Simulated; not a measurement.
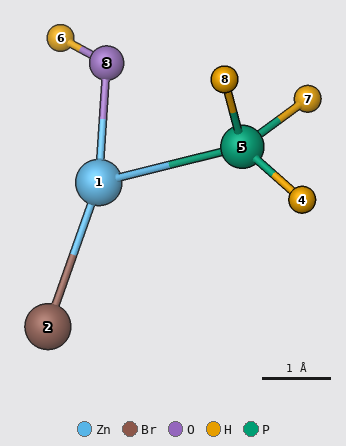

**Figure 1.** The starting structure (ball-and-stick view, seen at a tilt; atoms are numbered from 1 in the order of the input). Sticks mark near contacts.

**Run report: ZnPH4BrO, nudged elastic band**

ZnPH4BrO, computed with RKS B3LYP-D4/def2-SVP.

One setting was made poor on purpose. It belongs to a series of runs on one base structure; here: band between the two ends. Figures and captions count atoms from 1; the log counts them from 0 in places.

### Input file
```yaml
crystal:
  periodic: [false, false, false]
  atoms:
    - { symbol: Zn, position_ang: [0.011757, -0.984543, -1.05993] }
    - { symbol: Br, position_ang: [1.725481, -1.888639, -2.252671] }
    - { symbol: O, position_ang: [-1.665897, -0.653996, -0.464531] }
    - { symbol: H, position_ang: [1.79335, 1.451845, 1.200323] }
    - { symbol: P, position_ang: [0.592489, 0.820292, 0.774936] }
    - { symbol: H, position_ang: [-2.372448, -1.166491, -0.877267] }
    - { symbol: H, position_ang: [-0.199828, 1.986517, 0.625392] }
    - { symbol: H, position_ang: [0.115197, 0.434915, 2.053648] }
basis:
  gaussian: { orbitals: def2-SVP }
hamiltonian:
  xc: b3lyp
  dispersion: d4
neb:
  order_check: false
  images: 7
  f_tol: 0.5
  max_iterations: 60
  final_atoms:
    - { symbol: Zn, position_ang: [-0.84029493, -0.14683346, -0.05745896] }
    - { symbol: Br, position_ang: [1.92857804, -1.20434561, -1.51726534] }
    - { symbol: O, position_ang: [-2.08684446, -1.11703637, -0.89440506] }
    - { symbol: H, position_ang: [2.2039854, -0.15010215, -0.57736178] }
    - { symbol: P, position_ang: [0.60166637, 1.194766, 1.1216338] }
    - { symbol: H, position_ang: [-1.72542522, -1.69357315, -1.58088774] }
    - { symbol: H, position_ang: [-0.23509017, 2.35284428, 1.0969915] }
    - { symbol: H, position_ang: [0.15352595, 0.76418045, 2.40865358] }
  initial_path:
    images:
      - { positions_ang: [[0.011757, -0.984543, -1.05993], [1.725481, -1.888639, -2.252671], [-1.665897, -0.653996, -0.464531], [1.79335, 1.451845, 1.200323], [0.592489, 0.820292, 0.774936], [-2.372448, -1.166491, -0.877267], [-0.199828, 1.986517, 0.625392], [0.115197, 0.434915, 2.053648]] }
      - { positions_ang: [[-0.16927376, -0.95999978, -0.89562385], [1.779782, -1.65425858, -2.03243399], [-1.82369413, -0.76014638, -0.62005304], [1.81460849, 1.20931348, 0.90413882], [0.56930265, 0.86031807, 0.85190935], [-2.39478346, -1.32008684, -1.08633428], [-0.08435225, 2.07505104, 0.73715834], [0.30851147, 0.549709, 2.14113865]] }
      - { positions_ang: [[-0.35030452, -0.93545656, -0.73131769], [1.834083, -1.41987815, -1.81219699], [-1.98149127, -0.86629677, -0.77557508], [1.83586698, 0.96678196, 0.60795465], [0.5461163, 0.90034414, 0.9288827], [-2.41711891, -1.47368269, -1.29540156], [0.03112349, 2.16358508, 0.84892468], [0.50182593, 0.66450299, 2.2286293]] }
      - { positions_ang: [[-0.53133527, -0.91091334, -0.56701154], [1.88838399, -1.18549773, -1.59195998], [-2.1392884, -0.97244715, -0.93109712], [1.85712547, 0.72425044, 0.31177047], [0.52292994, 0.94037021, 1.00585605], [-2.43945437, -1.62727853, -1.50446884], [0.14659924, 2.25211912, 0.96069102], [0.6951404, 0.77929699, 2.31611995]] }
      - { positions_ang: [[-0.71236603, -0.88637012, -0.40270539], [1.94268499, -0.9511173, -1.37172297], [-2.29708554, -1.07859753, -1.08661916], [1.87838395, 0.48171892, 0.01558629], [0.49974359, 0.98039627, 1.08282939], [-2.46178982, -1.78087438, -1.71353612], [0.26207499, 2.34065316, 1.07245735], [0.88845486, 0.89409098, 2.4036106]] }
      - { positions_ang: [[-0.74434825, -0.70148596, -0.31639378], [1.93915825, -1.01442438, -1.40810856], [-2.24452527, -1.08820724, -1.03856563], [1.95978432, 0.32376365, -0.13265073], [0.52522429, 1.03398871, 1.0925305], [-2.27769867, -1.75904907, -1.68037403], [0.1377837, 2.34370094, 1.07859089], [0.70472264, 0.86161335, 2.40487135]] }
      - { positions_ang: [[-0.77633048, -0.51660179, -0.23008217], [1.93563152, -1.07773146, -1.44449416], [-2.191965, -1.09781695, -0.99051211], [2.04118468, 0.16580839, -0.28088775], [0.55070498, 1.08758114, 1.1022316], [-2.09360752, -1.73722376, -1.64721193], [0.01349241, 2.34674872, 1.08472443], [0.52099041, 0.82913571, 2.40613209]] }
      - { positions_ang: [[-0.8083127, -0.33171762, -0.14377057], [1.93210478, -1.14103853, -1.48087975], [-2.13940473, -1.10742666, -0.94245859], [2.12258504, 0.00785312, -0.42912477], [0.57618568, 1.14117357, 1.1119327], [-1.90951637, -1.71539846, -1.61404984], [-0.11079888, 2.3497965, 1.09085797], [0.33725818, 0.79665808, 2.40739284]] }
      - { positions_ang: [[-0.84029493, -0.14683346, -0.05745896], [1.92857804, -1.20434561, -1.51726534], [-2.08684446, -1.11703637, -0.89440506], [2.2039854, -0.15010215, -0.57736178], [0.60166637, 1.194766, 1.1216338], [-1.72542522, -1.69357315, -1.58088774], [-0.23509017, 2.35284428, 1.0969915], [0.15352595, 0.76418045, 2.40865358]] }
```

Hardware: 2 threads of Intel Xeon (Granite Rapids), 16 GiB of memory available, shared host.

Run as:
```bash
dft run input.yaml --threads 2 --pin off --max-ram 3072MiB --backend cpu --events-out ev --progress --plain --runs-dir out
```

### Output
```
Engine: dft, x86_64-unknown-linux-gnu
Functional definition: B3LYP
  parameter a0 = 0.2
  parameter ax = 0.72
  parameter ac = 0.81
  exchange = (1 - a0 - ax)*slater_x + ax*b88_x + a0*exact_x
  correlation = (1 - ac)*vwn_rpa_c + ac*lyp_c
1178 factors; integrals over basis functions are off by at most 3.0e-4 eV
mean field evaluation 1: about -129844.2154 eV, gradient 6.5e1 eV
mean field evaluation 2: about -129784.5578 eV, gradient 1.7e2 eV
mean field evaluation 4: about -129851.1532 eV, gradient 1.6e1 eV
mean field evaluation 8: about -129851.5615 eV, gradient 2.4e-1 eV
mean field evaluation 16: about -129851.5617 eV, gradient 1.7e-5 eV
mean field -129851.56172059 eV, -4771.9568766819 hartree, gradient 1.8e-5 eV, S^2 0.000000; 0 other end points of the search recorded, 0 dependent functions left out
the calculation of the forces begins
reference -129851.56199787 eV, -4771.9568868719 hartree; 46, 46 occupied and 69, 69 virtual orbitals, 1178 factors
1181 factors; integrals over basis functions are off by at most 7.7e-4 eV
mean field evaluation 32: about -129850.4096 eV, gradient 4.0e-4 eV
mean field -129850.40958547 eV, -4771.9145364973 hartree, gradient 2.7e-5 eV, S^2 0.000000; 0 other end points of the search recorded, 0 dependent functions left out
[... from here on the field's lines of each further geometry are left out, up to the last ...]
NEB iter   1: max|band force component| = 6.497e0 eV/Å  barrier→ = 2.2240 eV  barrier← = 1.0695 eV  Δτ_max = 0.2000 Å  (249 SCF iters)
NEB iter   2: max|band force component| = 2.647e0 eV/Å  barrier→ = 1.4489 eV  barrier← = 0.2944 eV  Δτ_max = 0.2000 Å  (224 SCF iters)
NEB iter   3: max|band force component| = 3.200e0 eV/Å  barrier→ = 1.3970 eV  barrier← = 0.2425 eV  Δτ_max = 0.0995 Å  (213 SCF iters)
NEB iter   4: max|band force component| = 6.242e-1 eV/Å  barrier→ = 1.3901 eV  barrier← = 0.2355 eV  Δτ_max = 0.1963 Å  (216 SCF iters)
NEB iter   5: max|band force component| = 7.017e-1 eV/Å  barrier→ = 1.4144 eV  barrier← = 0.2599 eV  Δτ_max = 0.1012 Å  (213 SCF iters)
the calculation of the forces begins
reference -129850.32220708 eV, -4771.9113254006 hartree; 46, 46 occupied and 69, 69 virtual orbitals, 1181 factors
1180 factors; integrals over basis functions are off by at most 8.9e-4 eV
mean field -129850.13520110 eV, -4771.9044530575 hartree, gradient 1.8e-5 eV, S^2 0.000000; 1 other end points of the search recorded, 0 dependent functions left out
the calculation of the forces begins
reference -129850.13546993 eV, -4771.9044629369 hartree; 46, 46 occupied and 69, 69 virtual orbitals, 1180 factors
NEB iter   6: max|band force component| = 4.401e-1 eV/Å  barrier→ = 1.4000 eV  barrier← = 0.2455 eV  CI = image 6  Δτ_max = 0.0000 Å  (408 SCF iters)
```

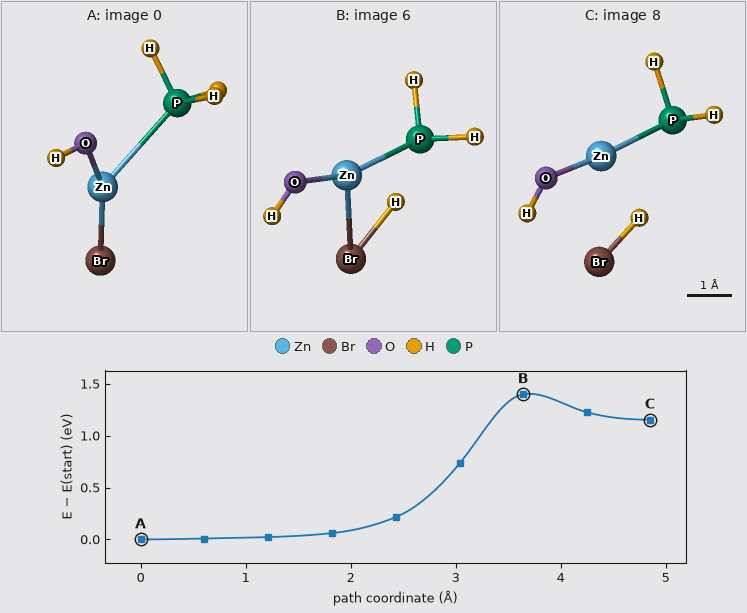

**Figure 2.** Images of the last band (counted from 0; ball-and-stick, seen at a tilt) above the energy along the path; the line is a cubic interpolation that uses the forces. The highest image is number 6, 1.400 eV above the start and 0.245 eV above the end (the climbing image); the end lies 1.155 eV above the start. The path is 4.85 Å long. The band converged in 6 iterations.

```
Total energy: -129850.44829282 eV, -4771.9159589661 hartree
Atom 0 at    -0.743679    -0.383099    -0.297065 Å, force    -0.259833    -0.123482    -0.023965 eV/Å
Atom 1 at     1.709562    -1.001723    -1.305614 Å, force    -0.066726    -0.010383    -0.007266 eV/Å
Atom 2 at    -2.204943    -1.215945    -0.972740 Å, force     0.380060     0.151894     0.069824 eV/Å
Atom 3 at     1.692055     0.227149    -0.127925 Å, force     0.199184     0.159056     0.099542 eV/Å
Atom 4 at     0.637610     1.041633     0.981525 Å, force    -0.288889    -0.084636     0.078533 eV/Å
Atom 5 at    -1.912566    -1.781954    -1.703120 Å, force    -0.106015    -0.000034     0.041183 eV/Å
Atom 6 at     0.192317     2.391373     1.054167 Å, force     0.104919    -0.043751    -0.083086 eV/Å
Atom 7 at     0.629745     0.722466     2.370672 Å, force     0.037300    -0.048664    -0.174763 eV/Å
Dipole moment:     0.168375     0.416057     0.396293 e Å
this run last wrote the band of iteration 6 to [file]
```

### The last band as extended XYZ (Å, eV, eV/Å)
```
8
Properties=species:S:1:pos:R:3:forces:R:3 image=0 energy=-129851.84804
Zn    0.0118   -0.9845   -1.0599   -0.0053   0.0067   0.0068
Br    1.7255   -1.8886   -2.2527    0.0083  -0.0034  -0.0063
O    -1.6659   -0.6540   -0.4645   -0.0023  -0.0030  -0.0027
H     1.7933    1.4518    1.2003    0.0005  -0.0010   0.0005
P     0.5925    0.8203    0.7749    0.0037   0.0005   0.0011
H    -2.3724   -1.1665   -0.8773   -0.0032  -0.0001   0.0023
H    -0.1998    1.9865    0.6254    0.0003  -0.0004  -0.0019
H     0.1152    0.4349    2.0536   -0.0021   0.0006   0.0001
8
Properties=species:S:1:pos:R:3:forces:R:3 image=1 energy=-129851.83941
Zn   -0.1093   -0.9598   -1.0038    0.0016   0.0094   0.0028
Br    1.7659   -1.6788   -2.0910   -0.0074  -0.0103  -0.0062
O    -1.8500   -0.7909   -0.5519    0.0105  -0.0028  -0.0030
H     1.8997    1.2852    1.0411   -0.0136  -0.0015   0.0032
P     0.5745    0.8291    0.8083    0.0152   0.0065  -0.0006
H    -2.4524   -1.3445   -1.0657    0.0076   0.0065   0.0089
H    -0.0516    2.0988    0.7056   -0.0064  -0.0028  -0.0009
H     0.2232    0.5607    2.1573   -0.0075  -0.0051  -0.0042
8
Properties=species:S:1:pos:R:3:forces:R:3 image=2 energy=-129851.82566
Zn   -0.2334   -0.9290   -0.9293   -0.0361   0.0264   0.0071
Br    1.7639   -1.5390   -1.8745   -0.0067  -0.0190  -0.0062
O    -2.0209   -0.8932   -0.6797    0.0498  -0.0166  -0.0166
H     1.9394    1.1834    0.8220   -0.0207   0.0007   0.0079
P     0.5586    0.8557    0.8522    0.0197   0.0089   0.0036
H    -2.4926   -1.4870   -1.2796    0.0128   0.0190   0.0260
H     0.0416    2.1790    0.8378   -0.0076  -0.0116   0.0007
H     0.4436    0.6301    2.2510   -0.0114  -0.0079  -0.0225
8
Properties=species:S:1:pos:R:3:forces:R:3 image=3 energy=-129851.78738
Zn   -0.3665   -0.8754   -0.8222   -0.0688   0.0004  -0.0254
Br    1.7083   -1.3990   -1.6715    0.0199  -0.0489  -0.0294
O    -2.1673   -1.0169   -0.8027    0.0977  -0.0017  -0.0078
H     1.9172    1.0522    0.6177    0.0156   0.0414   0.0438
P     0.5410    0.8947    0.9123   -0.0069   0.0224   0.0060
H    -2.4615   -1.6305   -1.4914   -0.0065   0.0430   0.0651
H     0.1762    2.2694    0.9393   -0.0207  -0.0352   0.0015
H     0.6529    0.7054    2.3185   -0.0303  -0.0214  -0.0538
8
Properties=species:S:1:pos:R:3:forces:R:3 image=4 energy=-129851.63218
Zn   -0.4945   -0.7147   -0.6521    0.0716  -0.2048  -0.2247
Br    1.5942   -1.2304   -1.5249    0.1347  -0.1372  -0.1449
O    -2.2167   -1.1543   -0.8890   -0.2976   0.1339   0.1662
H     1.8123    0.8321    0.4306    0.1891   0.2136   0.1727
P     0.5111    0.9395    0.9602   -0.0795   0.0271   0.0188
H    -2.3187   -1.7418   -1.6483    0.0341  -0.0339  -0.0148
H     0.3440    2.3489    0.9849   -0.0308   0.0101   0.0205
H     0.7685    0.7205    2.3384   -0.0216  -0.0089   0.0062
8
Properties=species:S:1:pos:R:3:forces:R:3 image=5 energy=-129851.11382
Zn   -0.6329   -0.5329   -0.4428    0.1817  -0.5337  -0.5770
Br    1.5820   -1.0882   -1.3992   -0.3554  -0.2292  -0.1506
O    -2.2278   -1.2054   -0.9449   -0.0533   0.1130   0.0932
H     1.6792    0.5523    0.1873    0.4143   0.6777   0.5407
P     0.5450    0.9660    0.9624   -0.5485   0.1560   0.3864
H    -2.0486   -1.7736   -1.7074   -0.0887  -0.0445   0.0011
H     0.3467    2.3749    1.0007    0.2671  -0.1023  -0.1242
H     0.7566    0.7068    2.3439    0.1828  -0.0370  -0.1697
8
Properties=species:S:1:pos:R:3:forces:R:3 image=6 energy=-129850.44802
Zn   -0.7437   -0.3831   -0.2971   -0.2598  -0.1235  -0.0240
Br    1.7096   -1.0017   -1.3056   -0.0667  -0.0104  -0.0073
O    -2.2049   -1.2159   -0.9727    0.3801   0.1519   0.0698
H     1.6921    0.2271   -0.1279    0.1992   0.1591   0.0995
P     0.6376    1.0416    0.9815   -0.2889  -0.0846   0.0785
H    -1.9126   -1.7820   -1.7031   -0.1060   0.0000   0.0412
H     0.1923    2.3914    1.0542    0.1049  -0.0438  -0.0831
H     0.6297    0.7225    2.3707    0.0373  -0.0487  -0.1748
8
Properties=species:S:1:pos:R:3:forces:R:3 image=7 energy=-129850.62154
Zn   -0.8371   -0.2568   -0.1267   -0.0771   0.0505   0.0469
Br    1.8835   -1.0480   -1.3867    0.0688  -0.0092  -0.0173
O    -2.1400   -1.1713   -0.9445    0.0158   0.0726   0.0926
H     1.9294    0.0158   -0.3592    0.1052  -0.1127  -0.1486
P     0.6410    1.0993    1.0350    0.0047   0.0105   0.0126
H    -1.8483   -1.7427   -1.6661    0.0639   0.0062   0.0053
H    -0.0261    2.3561    1.0548   -0.0824  -0.0020   0.0201
H     0.3976    0.7473    2.3933   -0.0989  -0.0160  -0.0116
8
Properties=species:S:1:pos:R:3:forces:R:3 image=8 energy=-129850.69351
Zn   -0.8403   -0.1468   -0.0575   -0.0095  -0.0219  -0.0196
Br    1.9286   -1.2043   -1.5173    0.0025   0.0045   0.0015
O    -2.0868   -1.1170   -0.8944    0.0212   0.0043   0.0004
H     2.2040   -0.1501   -0.5774    0.0017  -0.0053  -0.0041
P     0.6017    1.1948    1.1216   -0.0183  -0.0013   0.0019
H    -1.7254   -1.6936   -1.5809   -0.0089   0.0095   0.0130
H    -0.2351    2.3528    1.0970    0.0073   0.0079   0.0030
H     0.1535    0.7642    2.4087    0.0041   0.0023   0.0039
```

### Results in brief

- outcome: converged
- highest image above the start: 1.400 eV
- highest image above the end: 0.245 eV
- wall time: 1.8 min (CPU time 3.4 min)
- peak memory: 0.32 GiB

### Remarks

A deliberately poor setting: loose force. Whether the highest image is a saddle point, and of what order, was not checked.
